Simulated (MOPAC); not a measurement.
**CH2FN (charge +1): single-point calculation**

The run: single-point calculation of CH2FN, charge +1, multiplicity 2. Method and program: PM7, unrestricted, dispersion built in (MOPAC 23.2.5).

The geometry was optimised with PM7.

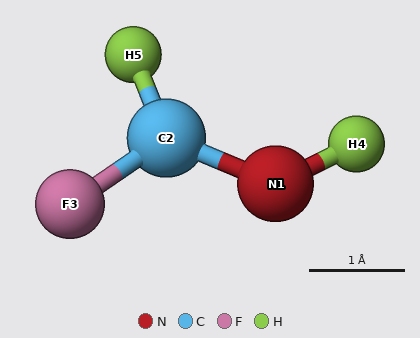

Figure 1. The input geometry (ball-and-stick view, seen at an oblique angle; atoms are numbered from 1 in the order of the input). Bond lengths as drawn: C–F 1.33 Å, C–H 1.10 Å, C–N 1.27 Å and H–N 1.00 Å.

**Input (ch2fn.mop)**
```
pm7 1scf doublet charge=1 uhf disp aux(precision=6) t=10m threads=1
CH2FN, PM7

N -0.709290 1 -0.427827 1 -0.451113 1
C 0.316110 1 0.023302 1 0.148181 1
F 1.206995 1 -0.907401 1 0.493689 1
H -1.459567 1 0.157240 1 -0.768267 1
H 0.637846 1 1.030628 1 0.450905 1
```

Hardware: 1 thread of Arm Neoverse N1, 16 GiB of memory available, shared host.

Command:
```bash
mopac ch2fn.mop
```

**Output**
```
MOPAC v23.2.5
PM7 CALCULATION RESULTS

 *  PM7        - The PM7 Hamiltonian to be used
 *  DOUBLET    - SPIN STATE DEFINED AS A DOUBLET
 *  UHF        - UNRESTRICTED HARTREE-FOCK CALCULATION
 *
 *
 *
 *                 CHARGE ON SYSTEM = +1
 *
 *
 *
 *  1SCF       - DO 1 SCF AND THEN STOP
 *  THREADS=1  - MULTI-THREADING NOT USED
 *  AUX        - OUTPUT AUXILIARY INFORMATION
 *  DISP       - PRINT DISPERSION AND HYDROGEN BOND ENERGIES
pm7 1scf doublet charge=1 uhf disp aux(precision=6) t=10m threads=1
 CH2FN, PM7

   ATOM   CHEMICAL          X               Y               Z
  NUMBER   SYMBOL      (ANGSTROMS)     (ANGSTROMS)     (ANGSTROMS)

     1       N         -0.70929000  *  -0.42782700  *  -0.45111300  *
     2       C          0.31611000  *   0.02330200  *   0.14818100  *
     3       F          1.20699500  *  -0.90740100  *   0.49368900  *
     4       H         -1.45956700  *   0.15724000  *  -0.76826700  *
     5       H          0.63784600  *   1.03062800  *   0.45090500  *

          CARTESIAN COORDINATES

    NO.       ATOM           X           Y           Z

     1         N         -0.7093     -0.4278     -0.4511
     2         C          0.3161      0.0233      0.1482
     3         F          1.2070     -0.9074      0.4937
     4         H         -1.4596      0.1572     -0.7683
     5         H          0.6378      1.0306      0.4509

           Empirical Formula: C H2 N F  =     5 atoms

      MOLECULAR POINT GROUP   :   Cs

 DOUBLET STATE CALCULATION

          UHF CALCULATION, NO. OF ALPHA ELECTRONS =    9
                           NO. OF BETA  ELECTRONS =    8

 -------------------------------------------------------------------------------
 pm7 1scf doublet charge=1 uhf disp aux(precision=6) t=10m threads=1
 CH2FN, PM7

     1SCF WAS SPECIFIED, SO BFGS WAS NOT USED
     SCF FIELD WAS ACHIEVED

                              PM7 CALCULATION

          FINAL HEAT OF FORMATION =        222.71299 KCAL/MOL =     931.83113 KJ/MOL

          TOTAL ENERGY            =     -18222.35173 KCAL/MOL = ELECTRONIC ENERGY + CORE-CORE REPULSION
          ENERGY OF ATOMS         =      18445.10632 KCAL/MOL
                              SUM =        222.75459 KCAL/MOL
          DISPERSION ENERGY       =         -0.04160 KCAL/MOL
                              SUM =        222.71299 KCAL/MOL = FINAL HEAT OF FORMATION

          TOTAL ENERGY            =       -790.19596 EV
          ELECTRONIC ENERGY       =      -1642.93121 EV
          CORE-CORE REPULSION     =        852.73525 EV
          COSMO AREA              =         73.74 SQUARE ANGSTROMS
          COSMO VOLUME            =         54.96 CUBIC ANGSTROMS

          IONIZATION POTENTIAL    =         19.804926 EV
          ALPHA SOMO LUMO (EV)    =        -20.576 -7.442
          BETA  SOMO LUMO (EV)    =        -19.805-10.276
          NO. OF ALPHA ELECTRONS  =          9
          NO. OF BETA  ELECTRONS  =          8
          MOLECULAR WEIGHT        =         47.0319         POINT GROUP:  Cs

          MOLECULAR DIMENSIONS (Angstroms)

            Atom       Atom       Distance
            H     4    F     3     3.13633
            H     5    N     1     1.93103
            H     4    N     1     0.00008

          SCF CALCULATIONS        =          1

          WALL-CLOCK TIME         =      0.012 SECONDS
          COMPUTATION TIME        =      0.012 SECONDS

   ATOM   CHEMICAL          X               Y               Z
  NUMBER   SYMBOL      (ANGSTROMS)     (ANGSTROMS)     (ANGSTROMS)

     1       N         -0.70929000  *  -0.42782700  *  -0.45111300  *
     2       C          0.31611000  *   0.02330200  *   0.14818100  *
     3       F          1.20699500  *  -0.90740100  *   0.49368900  *
     4       H         -1.45956700  *   0.15724000  *  -0.76826700  *
     5       H          0.63784600  *   1.03062800  *   0.45090500  *

                             CARTESIAN COORDINATES

   1    N       -0.709290000    -0.427827000    -0.451113000
   2    C        0.316110000     0.023302000     0.148181000
   3    F        1.206995000    -0.907401000     0.493689000
   4    H       -1.459567000     0.157240000    -0.768267000
   5    H        0.637846000     1.030628000     0.450905000

           Empirical Formula: C H2 N F  =     5 atoms

      MOLECULAR POINT GROUP   :   Cs

          ALPHA EIGENVALUES
 -49.04033 -44.47077 -30.61605 -26.84103 -24.35673 -23.89710 -22.75162 -20.82071
 -20.57629  -7.44250  -4.93018  -4.20709  -2.99018  -1.72774

           BETA EIGENVALUES
 -48.91731 -42.55178 -29.99351 -26.19961 -23.92707 -23.52256 -22.38377 -19.80493
 -10.27592  -7.11110  -4.64623  -3.68117  -2.75103  -1.06644

              NET ATOMIC CHARGES AND DIPOLE CONTRIBUTIONS

  ATOM NO.   TYPE          CHARGE      No. of ELECS.   s-Pop       p-Pop
    1          N           0.040247        4.9598     1.58475     3.37500
    2          C           0.273315        3.7267     1.17569     2.55099
    3          F           0.012517        6.9875     1.97342     5.01407
    4          H           0.369806        0.6302     0.63019
    5          H           0.304115        0.6959     0.69589
 DIPOLE           X         Y         Z       TOTAL
 POINT-CHG.    -2.941     3.900    -1.031     4.992
 HYBRID        -0.227    -0.337    -0.164     0.438
 SUM           -3.167     3.563    -1.194     4.915

          ATOMIC ORBITAL ELECTRON POPULATIONS

     Atom    s        px        py        pz
    1  N   1.58475   1.17865   0.93223   1.26412
    2  C   1.17569   0.80943   0.97562   0.76595
    3  F   1.97342   1.58451   1.53699   1.89256
    4  H   0.63019
    5  H   0.69589

                    (SZ)    =    0.500000
                    (S**2)  =    0.799284

          ATOMIC ORBITAL SPIN POPULATIONS

    Atom   Total    s     px     py     pz
         Atomic
    1  N  1.0721  0.113  0.074  0.710  0.175
    2  C -0.2108 -0.023 -0.046 -0.003 -0.138
    3  F  0.0417 -0.000  0.006  0.049 -0.012
    4  H  0.0097  0.010
    5  H  0.0873  0.087

 *                    *
 * JOB ENDED NORMALLY *
 *                    *

 TOTAL JOB TIME:             0.02 SECONDS

 == MOPAC DONE ==
```

**Key numbers**

```json
{"quantity": "outcome", "value": "converged"}
{"quantity": "total energy", "value": "−29.039166 hartree"}
{"quantity": "dispersion energy", "value": "−0.000066 hartree"}
{"quantity": "heat of formation", "value": "222.71 kcal/mol"}
{"quantity": "basis functions", "value": "14"}
{"quantity": "⟨S²⟩", "value": "0.799"}
{"quantity": "peak memory", "value": "0.085 GiB"}
```

MOPAC's energies along a path are heats of formation.
